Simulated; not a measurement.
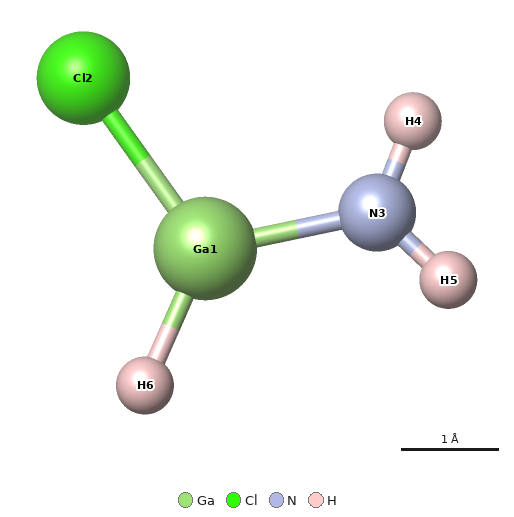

*The structure as given in the input (ball-and-stick view, seen on its broad side; atoms are numbered from 1 in the order of the input). Sticks mark near contacts.*

**Molecular dynamics, with input and output: GaNH3Cl (part 1 of 3)**

The run: molecular dynamics of GaNH3Cl. Method and program: RKS BLYP-D4/def2-SVP.

It belongs to a series of runs on one base structure; here: dynamics from the start. Figures and captions count atoms from 1; the log counts them from 0 in places.

## Input file
```yaml
crystal:
  periodic: [false, false, false]
  atoms:
    - { symbol: Ga, position_ang: [-0.006311, 0.045003, -0.065599] }
    - { symbol: Cl, position_ang: [0.079268, -0.598714, 2.021737] }
    - { symbol: "N", position_ang: [1.613168, 0.03356, -0.899402] }
    - { symbol: H, position_ang: [2.476798, -0.252488, -0.433094] }
    - { symbol: H, position_ang: [1.766343, 0.303378, -1.872992] }
    - { symbol: H, position_ang: [-1.356766, 0.469261, -0.72065] }
basis:
  gaussian: { orbitals: def2-SVP }
hamiltonian:
  xc: blyp
  dispersion: d4
md:
  timestep: 0.25
  n_steps: 300
  ensemble: nvt_langevin
  temperature: 300.0
  initial_velocities: maxwell_boltzmann
  seed: 756334
  friction: 0.05
```

Launch command:
```bash
dft run input.yaml --threads 1 --pin off --max-ram 2048MiB --backend cpu --events-out ev --progress --plain --runs-dir out
```

## Output
```
Engine: dft, aarch64-unknown-linux-gnu
Functional definition: BLYP
  parameter beta = 0.0042
  parameter a = 0.04918
  parameter b = 0.132
  parameter c = 0.2533
  parameter d = 0.349
  exchange = b88_x(beta = beta)
  correlation = lyp_c(a = a, b = b, c = c, d = d)
896 factors; their error is unknown
mean field evaluation 1: about -66420.1814 eV, gradient 7.5e1 eV
mean field evaluation 2: about -66358.1202 eV, gradient 1.5e2 eV
mean field evaluation 4: about -66430.3043 eV, gradient 1.6e1 eV
mean field evaluation 8: about -66430.7774 eV, gradient 1.9e-1 eV
mean field evaluation 16: about -66430.7314 eV, gradient 1.5e-4 eV
mean field -66430.73144931 eV, -2441.2843523951 hartree, gradient 3.3e-5 eV, S^2 0.000000; 0 other end points of the search recorded, 0 dependent functions left out
the calculation of the forces begins
reference -66430.73175512 eV, -2441.2843636334 hartree; 29, 29 occupied and 50, 50 virtual orbitals, 896 factors
md step     0: t =     0.00 fs  T =   250.0 K  F+E_penalty+E_count = -66430.97103905 eV  E_kin = 0.193890 eV  (27 SCF iters)
these checks for a lower state are left out or cut short: starts, cluster_reference, orbital_swaps, neighbouring_geometries, increment
896 factors; their error is unknown
mean field -66430.72955174 eV, -2441.2842826609 hartree, gradient 1.5e-5 eV, S^2 0.000000; 0 other end points of the search recorded, 0 dependent functions left out
the calculation of the forces begins
reference -66430.72985741 eV, -2441.2842938940 hartree; 29, 29 occupied and 50, 50 virtual orbitals, 896 factors
md step     1: t =     0.25 fs  T =   290.4 K  F+E_penalty+E_count = -66430.96934400 eV  E_kin = 0.225245 eV  (29 SCF iters)
[... from here on the SCF iterations and repeated set-up lines of each step are left out, up to the last step ...]
md step     2: t =     0.50 fs  T =   283.1 K  F+E_penalty+E_count = -66430.96394128 eV  E_kin = 0.219534 eV  (29 SCF iters)
md step     3: t =     0.75 fs  T =   253.3 K  F+E_penalty+E_count = -66430.95497531 eV  E_kin = 0.196428 eV  (29 SCF iters)
md step     4: t =     1.00 fs  T =   238.7 K  F+E_penalty+E_count = -66430.94346858 eV  E_kin = 0.185164 eV  (29 SCF iters)
md step     5: t =     1.25 fs  T =   213.1 K  F+E_penalty+E_count = -66430.93177351 eV  E_kin = 0.165307 eV  (29 SCF iters)
md step     6: t =     1.50 fs  T =   180.2 K  F+E_penalty+E_count = -66430.92209587 eV  E_kin = 0.139771 eV  (29 SCF iters)
md step     7: t =     1.75 fs  T =   157.3 K  F+E_penalty+E_count = -66430.91644433 eV  E_kin = 0.122030 eV  (29 SCF iters)
md step     8: t =     2.00 fs  T =   175.3 K  F+E_penalty+E_count = -66430.91429901 eV  E_kin = 0.135978 eV  (29 SCF iters)
md step     9: t =     2.25 fs  T =   195.8 K  F+E_penalty+E_count = -66430.91467267 eV  E_kin = 0.151831 eV  (29 SCF iters)
md step    10: t =     2.50 fs  T =   182.7 K  F+E_penalty+E_count = -66430.91795153 eV  E_kin = 0.141713 eV  (30 SCF iters)
md step    11: t =     2.75 fs  T =   222.4 K  F+E_penalty+E_count = -66430.92371442 eV  E_kin = 0.172473 eV  (29 SCF iters)
md step    12: t =     3.00 fs  T =   212.6 K  F+E_penalty+E_count = -66430.92996770 eV  E_kin = 0.164900 eV  (29 SCF iters)
md step    13: t =     3.25 fs  T =   194.9 K  F+E_penalty+E_count = -66430.93393363 eV  E_kin = 0.151128 eV  (29 SCF iters)
md step    14: t =     3.50 fs  T =   159.2 K  F+E_penalty+E_count = -66430.93593657 eV  E_kin = 0.123464 eV  (30 SCF iters)
md step    15: t =     3.75 fs  T =   149.0 K  F+E_penalty+E_count = -66430.93730558 eV  E_kin = 0.115558 eV  (29 SCF iters)
md step    16: t =     4.00 fs  T =   128.6 K  F+E_penalty+E_count = -66430.93794872 eV  E_kin = 0.099762 eV  (29 SCF iters)
md step    17: t =     4.25 fs  T =   121.1 K  F+E_penalty+E_count = -66430.93816978 eV  E_kin = 0.093924 eV  (29 SCF iters)
md step    18: t =     4.50 fs  T =   131.2 K  F+E_penalty+E_count = -66430.93807590 eV  E_kin = 0.101767 eV  (28 SCF iters)
md step    19: t =     4.75 fs  T =   131.1 K  F+E_penalty+E_count = -66430.93729596 eV  E_kin = 0.101693 eV  (29 SCF iters)
md step    20: t =     5.00 fs  T =   122.1 K  F+E_penalty+E_count = -66430.93566161 eV  E_kin = 0.094710 eV  (28 SCF iters)
md step    21: t =     5.25 fs  T =   121.5 K  F+E_penalty+E_count = -66430.93302756 eV  E_kin = 0.094233 eV  (29 SCF iters)
md step    22: t =     5.50 fs  T =    92.9 K  F+E_penalty+E_count = -66430.92969198 eV  E_kin = 0.072074 eV  (29 SCF iters)
md step    23: t =     5.75 fs  T =    95.2 K  F+E_penalty+E_count = -66430.92635293 eV  E_kin = 0.073827 eV  (29 SCF iters)
md step    24: t =     6.00 fs  T =   113.5 K  F+E_penalty+E_count = -66430.92240343 eV  E_kin = 0.088051 eV  (29 SCF iters)
md step    25: t =     6.25 fs  T =   121.8 K  F+E_penalty+E_count = -66430.91799980 eV  E_kin = 0.094499 eV  (30 SCF iters)
md step    26: t =     6.50 fs  T =   129.4 K  F+E_penalty+E_count = -66430.91332531 eV  E_kin = 0.100327 eV  (30 SCF iters)
md step    27: t =     6.75 fs  T =   123.4 K  F+E_penalty+E_count = -66430.90790707 eV  E_kin = 0.095673 eV  (30 SCF iters)
md step    28: t =     7.00 fs  T =   142.1 K  F+E_penalty+E_count = -66430.90316019 eV  E_kin = 0.110185 eV  (29 SCF iters)
md step    29: t =     7.25 fs  T =   159.6 K  F+E_penalty+E_count = -66430.90027957 eV  E_kin = 0.123770 eV  (29 SCF iters)
md step    30: t =     7.50 fs  T =   173.9 K  F+E_penalty+E_count = -66430.89863046 eV  E_kin = 0.134872 eV  (29 SCF iters)
md step    31: t =     7.75 fs  T =   172.4 K  F+E_penalty+E_count = -66430.89815056 eV  E_kin = 0.133692 eV  (29 SCF iters)
md step    32: t =     8.00 fs  T =   172.3 K  F+E_penalty+E_count = -66430.89935555 eV  E_kin = 0.133632 eV  (29 SCF iters)
md step    33: t =     8.25 fs  T =   166.8 K  F+E_penalty+E_count = -66430.90146861 eV  E_kin = 0.129377 eV  (29 SCF iters)
md step    34: t =     8.50 fs  T =   143.3 K  F+E_penalty+E_count = -66430.90327825 eV  E_kin = 0.111143 eV  (29 SCF iters)
md step    35: t =     8.75 fs  T =   181.2 K  F+E_penalty+E_count = -66430.90466703 eV  E_kin = 0.140495 eV  (29 SCF iters)
md step    36: t =     9.00 fs  T =   186.0 K  F+E_penalty+E_count = -66430.90548969 eV  E_kin = 0.144255 eV  (29 SCF iters)
md step    37: t =     9.25 fs  T =   166.5 K  F+E_penalty+E_count = -66430.90592947 eV  E_kin = 0.129117 eV  (28 SCF iters)
md step    38: t =     9.50 fs  T =   178.1 K  F+E_penalty+E_count = -66430.90621466 eV  E_kin = 0.138092 eV  (27 SCF iters)
md step    39: t =     9.75 fs  T =   192.2 K  F+E_penalty+E_count = -66430.90585000 eV  E_kin = 0.149045 eV  (29 SCF iters)
md step    40: t =    10.00 fs  T =   192.4 K  F+E_penalty+E_count = -66430.90381309 eV  E_kin = 0.149246 eV  (29 SCF iters)
md step    41: t =    10.25 fs  T =   162.0 K  F+E_penalty+E_count = -66430.89965473 eV  E_kin = 0.125624 eV  (29 SCF iters)
md step    42: t =    10.50 fs  T =   153.3 K  F+E_penalty+E_count = -66430.89390070 eV  E_kin = 0.118908 eV  (28 SCF iters)
md step    43: t =    10.75 fs  T =   150.6 K  F+E_penalty+E_count = -66430.88664293 eV  E_kin = 0.116767 eV  (28 SCF iters)
md step    44: t =    11.00 fs  T =   153.3 K  F+E_penalty+E_count = -66430.87806573 eV  E_kin = 0.118907 eV  (29 SCF iters)
md step    45: t =    11.25 fs  T =   170.2 K  F+E_penalty+E_count = -66430.86731266 eV  E_kin = 0.131964 eV  (28 SCF iters)
md step    46: t =    11.50 fs  T =   185.0 K  F+E_penalty+E_count = -66430.85411588 eV  E_kin = 0.143497 eV  (29 SCF iters)
md step    47: t =    11.75 fs  T =   168.3 K  F+E_penalty+E_count = -66430.84077487 eV  E_kin = 0.130500 eV  (29 SCF iters)
md step    48: t =    12.00 fs  T =   169.3 K  F+E_penalty+E_count = -66430.82767604 eV  E_kin = 0.131309 eV  (29 SCF iters)
md step    49: t =    12.25 fs  T =   171.4 K  F+E_penalty+E_count = -66430.81416729 eV  E_kin = 0.132921 eV  (29 SCF iters)
md step    50: t =    12.50 fs  T =   150.3 K  F+E_penalty+E_count = -66430.80163368 eV  E_kin = 0.116537 eV  (29 SCF iters)
md step    51: t =    12.75 fs  T =   148.4 K  F+E_penalty+E_count = -66430.79158265 eV  E_kin = 0.115088 eV  (29 SCF iters)
md step    52: t =    13.00 fs  T =   154.6 K  F+E_penalty+E_count = -66430.78510729 eV  E_kin = 0.119916 eV  (29 SCF iters)
md step    53: t =    13.25 fs  T =   150.3 K  F+E_penalty+E_count = -66430.78295099 eV  E_kin = 0.116566 eV  (29 SCF iters)
md step    54: t =    13.50 fs  T =   129.5 K  F+E_penalty+E_count = -66430.78662226 eV  E_kin = 0.100467 eV  (23 SCF iters)
md step    55: t =    13.75 fs  T =   147.8 K  F+E_penalty+E_count = -66430.79622266 eV  E_kin = 0.114604 eV  (29 SCF iters)
md step    56: t =    14.00 fs  T =   162.5 K  F+E_penalty+E_count = -66430.81007155 eV  E_kin = 0.126007 eV  (29 SCF iters)
md step    57: t =    14.25 fs  T =   180.6 K  F+E_penalty+E_count = -66430.82580132 eV  E_kin = 0.140081 eV  (28 SCF iters)
md step    58: t =    14.50 fs  T =   237.4 K  F+E_penalty+E_count = -66430.84008768 eV  E_kin = 0.184083 eV  (29 SCF iters)
md step    59: t =    14.75 fs  T =   280.4 K  F+E_penalty+E_count = -66430.85111122 eV  E_kin = 0.217443 eV  (30 SCF iters)
md step    60: t =    15.00 fs  T =   352.7 K  F+E_penalty+E_count = -66430.85809229 eV  E_kin = 0.273562 eV  (30 SCF iters)
md step    61: t =    15.25 fs  T =   332.3 K  F+E_penalty+E_count = -66430.85911276 eV  E_kin = 0.257703 eV  (29 SCF iters)
md step    62: t =    15.50 fs  T =   320.4 K  F+E_penalty+E_count = -66430.85407226 eV  E_kin = 0.248457 eV  (29 SCF iters)
md step    63: t =    15.75 fs  T =   311.5 K  F+E_penalty+E_count = -66430.84453582 eV  E_kin = 0.241601 eV  (29 SCF iters)
md step    64: t =    16.00 fs  T =   301.5 K  F+E_penalty+E_count = -66430.83103235 eV  E_kin = 0.233841 eV  (29 SCF iters)
md step    65: t =    16.25 fs  T =   282.9 K  F+E_penalty+E_count = -66430.81461974 eV  E_kin = 0.219441 eV  (29 SCF iters)
md step    66: t =    16.50 fs  T =   280.0 K  F+E_penalty+E_count = -66430.79618447 eV  E_kin = 0.217194 eV  (29 SCF iters)
md step    67: t =    16.75 fs  T =   238.8 K  F+E_penalty+E_count = -66430.77718850 eV  E_kin = 0.185178 eV  (29 SCF iters)
md step    68: t =    17.00 fs  T =   223.0 K  F+E_penalty+E_count = -66430.75927325 eV  E_kin = 0.172929 eV  (29 SCF iters)
md step    69: t =    17.25 fs  T =   224.0 K  F+E_penalty+E_count = -66430.74142021 eV  E_kin = 0.173756 eV  (29 SCF iters)
md step    70: t =    17.50 fs  T =   186.6 K  F+E_penalty+E_count = -66430.72573825 eV  E_kin = 0.144694 eV  (31 SCF iters)
md step    71: t =    17.75 fs  T =   198.1 K  F+E_penalty+E_count = -66430.71459267 eV  E_kin = 0.153675 eV  (31 SCF iters)
md step    72: t =    18.00 fs  T =   202.6 K  F+E_penalty+E_count = -66430.70884170 eV  E_kin = 0.157093 eV  (29 SCF iters)
md step    73: t =    18.25 fs  T =   200.6 K  F+E_penalty+E_count = -66430.70782420 eV  E_kin = 0.155604 eV  (30 SCF iters)
md step    74: t =    18.50 fs  T =   243.6 K  F+E_penalty+E_count = -66430.71152563 eV  E_kin = 0.188935 eV  (29 SCF iters)
md step    75: t =    18.75 fs  T =   216.9 K  F+E_penalty+E_count = -66430.71850704 eV  E_kin = 0.168184 eV  (30 SCF iters)
md step    76: t =    19.00 fs  T =   245.8 K  F+E_penalty+E_count = -66430.72742031 eV  E_kin = 0.190594 eV  (29 SCF iters)
md step    77: t =    19.25 fs  T =   260.6 K  F+E_penalty+E_count = -66430.73939117 eV  E_kin = 0.202112 eV  (27 SCF iters)
md step    78: t =    19.50 fs  T =   301.7 K  F+E_penalty+E_count = -66430.75262430 eV  E_kin = 0.233973 eV  (29 SCF iters)
md step    79: t =    19.75 fs  T =   359.9 K  F+E_penalty+E_count = -66430.76547493 eV  E_kin = 0.279106 eV  (29 SCF iters)
md step    80: t =    20.00 fs  T =   393.0 K  F+E_penalty+E_count = -66430.77682353 eV  E_kin = 0.304800 eV  (29 SCF iters)
md step    81: t =    20.25 fs  T =   426.2 K  F+E_penalty+E_count = -66430.78514360 eV  E_kin = 0.330518 eV  (28 SCF iters)
md step    82: t =    20.50 fs  T =   394.3 K  F+E_penalty+E_count = -66430.78945132 eV  E_kin = 0.305790 eV  (28 SCF iters)
md step    83: t =    20.75 fs  T =   434.7 K  F+E_penalty+E_count = -66430.78911824 eV  E_kin = 0.337157 eV  (28 SCF iters)
md step    84: t =    21.00 fs  T =   424.3 K  F+E_penalty+E_count = -66430.78224535 eV  E_kin = 0.329048 eV  (28 SCF iters)
md step    85: t =    21.25 fs  T =   384.0 K  F+E_penalty+E_count = -66430.76855761 eV  E_kin = 0.297805 eV  (29 SCF iters)
md step    86: t =    21.50 fs  T =   340.2 K  F+E_penalty+E_count = -66430.74974347 eV  E_kin = 0.263831 eV  (29 SCF iters)
md step    87: t =    21.75 fs  T =   334.6 K  F+E_penalty+E_count = -66430.72732125 eV  E_kin = 0.259479 eV  (29 SCF iters)
md step    88: t =    22.00 fs  T =   327.6 K  F+E_penalty+E_count = -66430.70312422 eV  E_kin = 0.254057 eV  (28 SCF iters)
md step    89: t =    22.25 fs  T =   294.1 K  F+E_penalty+E_count = -66430.67901040 eV  E_kin = 0.228115 eV  (28 SCF iters)
md step    90: t =    22.50 fs  T =   233.8 K  F+E_penalty+E_count = -66430.65914193 eV  E_kin = 0.181299 eV  (29 SCF iters)
md step    91: t =    22.75 fs  T =   202.5 K  F+E_penalty+E_count = -66430.64699559 eV  E_kin = 0.157087 eV  (28 SCF iters)
md step    92: t =    23.00 fs  T =   185.1 K  F+E_penalty+E_count = -66430.64369148 eV  E_kin = 0.143570 eV  (29 SCF iters)
md step    93: t =    23.25 fs  T =   221.7 K  F+E_penalty+E_count = -66430.64741761 eV  E_kin = 0.171923 eV  (29 SCF iters)
md step    94: t =    23.50 fs  T =   234.5 K  F+E_penalty+E_count = -66430.65473404 eV  E_kin = 0.181876 eV  (28 SCF iters)
md step    95: t =    23.75 fs  T =   251.5 K  F+E_penalty+E_count = -66430.66478829 eV  E_kin = 0.195050 eV  (28 SCF iters)
md step    96: t =    24.00 fs  T =   297.1 K  F+E_penalty+E_count = -66430.67841282 eV  E_kin = 0.230417 eV  (28 SCF iters)
md step    97: t =    24.25 fs  T =   329.3 K  F+E_penalty+E_count = -66430.69339998 eV  E_kin = 0.255359 eV  (28 SCF iters)
md step    98: t =    24.50 fs  T =   364.7 K  F+E_penalty+E_count = -66430.70616069 eV  E_kin = 0.282864 eV  (28 SCF iters)
md step    99: t =    24.75 fs  T =   371.4 K  F+E_penalty+E_count = -66430.71318819 eV  E_kin = 0.288048 eV  (28 SCF iters)
md step   100: t =    25.00 fs  T =   362.0 K  F+E_penalty+E_count = -66430.71333504 eV  E_kin = 0.280779 eV  (29 SCF iters)
md step   101: t =    25.25 fs  T =   335.7 K  F+E_penalty+E_count = -66430.70996645 eV  E_kin = 0.260366 eV  (29 SCF iters)
md step   102: t =    25.50 fs  T =   301.5 K  F+E_penalty+E_count = -66430.70481052 eV  E_kin = 0.233796 eV  (29 SCF iters)
md step   103: t =    25.75 fs  T =   270.1 K  F+E_penalty+E_count = -66430.69865159 eV  E_kin = 0.209471 eV  (29 SCF iters)
md step   104: t =    26.00 fs  T =   260.4 K  F+E_penalty+E_count = -66430.69256091 eV  E_kin = 0.201977 eV  (29 SCF iters)
md step   105: t =    26.25 fs  T =   219.1 K  F+E_penalty+E_count = -66430.68658484 eV  E_kin = 0.169942 eV  (29 SCF iters)
md step   106: t =    26.50 fs  T =   211.4 K  F+E_penalty+E_count = -66430.68072848 eV  E_kin = 0.163965 eV  (29 SCF iters)
md step   107: t =    26.75 fs  T =   197.1 K  F+E_penalty+E_count = -66430.67653722 eV  E_kin = 0.152830 eV  (29 SCF iters)
md step   108: t =    27.00 fs  T =   183.5 K  F+E_penalty+E_count = -66430.67443170 eV  E_kin = 0.142324 eV  (29 SCF iters)
md step   109: t =    27.25 fs  T =   198.9 K  F+E_penalty+E_count = -66430.67313224 eV  E_kin = 0.154289 eV  (29 SCF iters)
md step   110: t =    27.50 fs  T =   224.3 K  F+E_penalty+E_count = -66430.67259579 eV  E_kin = 0.173991 eV  (30 SCF iters)
md step   111: t =    27.75 fs  T =   243.2 K  F+E_penalty+E_count = -66430.67250185 eV  E_kin = 0.188635 eV  (30 SCF iters)
md step   112: t =    28.00 fs  T =   233.3 K  F+E_penalty+E_count = -66430.67354648 eV  E_kin = 0.180969 eV  (29 SCF iters)
md step   113: t =    28.25 fs  T =   223.5 K  F+E_penalty+E_count = -66430.67762698 eV  E_kin = 0.173330 eV  (30 SCF iters)
md step   114: t =    28.50 fs  T =   239.2 K  F+E_penalty+E_count = -66430.68676131 eV  E_kin = 0.185541 eV  (29 SCF iters)
md step   115: t =    28.75 fs  T =   255.7 K  F+E_penalty+E_count = -66430.70113176 eV  E_kin = 0.198293 eV  (31 SCF iters)
md step   116: t =    29.00 fs  T =   287.7 K  F+E_penalty+E_count = -66430.71868194 eV  E_kin = 0.223130 eV  (28 SCF iters)
md step   117: t =    29.25 fs  T =   362.6 K  F+E_penalty+E_count = -66430.73742476 eV  E_kin = 0.281212 eV  (29 SCF iters)
md step   118: t =    29.50 fs  T =   391.2 K  F+E_penalty+E_count = -66430.75368725 eV  E_kin = 0.303363 eV  (29 SCF iters)
md step   119: t =    29.75 fs  T =   400.6 K  F+E_penalty+E_count = -66430.76614379 eV  E_kin = 0.310702 eV  (29 SCF iters)
md step   120: t =    30.00 fs  T =   379.7 K  F+E_penalty+E_count = -66430.77517174 eV  E_kin = 0.294506 eV  (28 SCF iters)
md step   121: t =    30.25 fs  T =   419.3 K  F+E_penalty+E_count = -66430.77916809 eV  E_kin = 0.325173 eV  (29 SCF iters)
md step   122: t =    30.50 fs  T =   389.6 K  F+E_penalty+E_count = -66430.77738550 eV  E_kin = 0.302125 eV  (28 SCF iters)
md step   123: t =    30.75 fs  T =   396.0 K  F+E_penalty+E_count = -66430.77046947 eV  E_kin = 0.307134 eV  (29 SCF iters)
md step   124: t =    31.00 fs  T =   397.5 K  F+E_penalty+E_count = -66430.75841787 eV  E_kin = 0.308294 eV  (29 SCF iters)
md step   125: t =    31.25 fs  T =   343.1 K  F+E_penalty+E_count = -66430.74301729 eV  E_kin = 0.266112 eV  (29 SCF iters)
md step   126: t =    31.50 fs  T =   283.0 K  F+E_penalty+E_count = -66430.72672022 eV  E_kin = 0.219465 eV  (30 SCF iters)
md step   127: t =    31.75 fs  T =   239.8 K  F+E_penalty+E_count = -66430.71081160 eV  E_kin = 0.186011 eV  (30 SCF iters)
md step   128: t =    32.00 fs  T =   202.5 K  F+E_penalty+E_count = -66430.69707134 eV  E_kin = 0.157043 eV  (30 SCF iters)
md step   129: t =    32.25 fs  T =   178.5 K  F+E_penalty+E_count = -66430.68711114 eV  E_kin = 0.138403 eV  (29 SCF iters)
md step   130: t =    32.50 fs  T =   165.3 K  F+E_penalty+E_count = -66430.68298539 eV  E_kin = 0.128205 eV  (30 SCF iters)
md step   131: t =    32.75 fs  T =   190.2 K  F+E_penalty+E_count = -66430.68310669 eV  E_kin = 0.147537 eV  (23 SCF iters)
md step   132: t =    33.00 fs  T =   187.7 K  F+E_penalty+E_count = -66430.68631895 eV  E_kin = 0.145562 eV  (29 SCF iters)
md step   133: t =    33.25 fs  T =   217.2 K  F+E_penalty+E_count = -66430.69345010 eV  E_kin = 0.168480 eV  (28 SCF iters)
md step   134: t =    33.50 fs  T =   235.4 K  F+E_penalty+E_count = -66430.70406127 eV  E_kin = 0.182531 eV  (29 SCF iters)
md step   135: t =    33.75 fs  T =   274.4 K  F+E_penalty+E_count = -66430.71832294 eV  E_kin = 0.212786 eV  (29 SCF iters)
md step   136: t =    34.00 fs  T =   284.0 K  F+E_penalty+E_count = -66430.73489194 eV  E_kin = 0.220296 eV  (27 SCF iters)
md step   137: t =    34.25 fs  T =   294.7 K  F+E_penalty+E_count = -66430.75054784 eV  E_kin = 0.228552 eV  (29 SCF iters)
md step   138: t =    34.50 fs  T =   317.8 K  F+E_penalty+E_count = -66430.76333630 eV  E_kin = 0.246440 eV  (29 SCF iters)
md step   139: t =    34.75 fs  T =   323.7 K  F+E_penalty+E_count = -66430.77275019 eV  E_kin = 0.251034 eV  (29 SCF iters)
md step   140: t =    35.00 fs  T =   316.6 K  F+E_penalty+E_count = -66430.77915711 eV  E_kin = 0.245531 eV  (28 SCF iters)
md step   141: t =    35.25 fs  T =   337.9 K  F+E_penalty+E_count = -66430.78248649 eV  E_kin = 0.262083 eV  (30 SCF iters)
md step   142: t =    35.50 fs  T =   361.2 K  F+E_penalty+E_count = -66430.78249457 eV  E_kin = 0.280105 eV  (31 SCF iters)
md step   143: t =    35.75 fs  T =   376.2 K  F+E_penalty+E_count = -66430.77900024 eV  E_kin = 0.291800 eV  (30 SCF iters)
md step   144: t =    36.00 fs  T =   351.7 K  F+E_penalty+E_count = -66430.77261747 eV  E_kin = 0.272744 eV  (30 SCF iters)
md step   145: t =    36.25 fs  T =   340.6 K  F+E_penalty+E_count = -66430.76371755 eV  E_kin = 0.264154 eV  (30 SCF iters)
md step   146: t =    36.50 fs  T =   348.9 K  F+E_penalty+E_count = -66430.75342629 eV  E_kin = 0.270588 eV  (30 SCF iters)
md step   147: t =    36.75 fs  T =   337.3 K  F+E_penalty+E_count = -66430.74242969 eV  E_kin = 0.261604 eV  (30 SCF iters)
```

The BLYP-D4/def2-SVP dynamics run behind this (6 atoms in its input) took 11 min on one thread of Arm Neoverse V1, with a peak memory of 0.14 GiB. The host was shared with other jobs. The program was a development build.
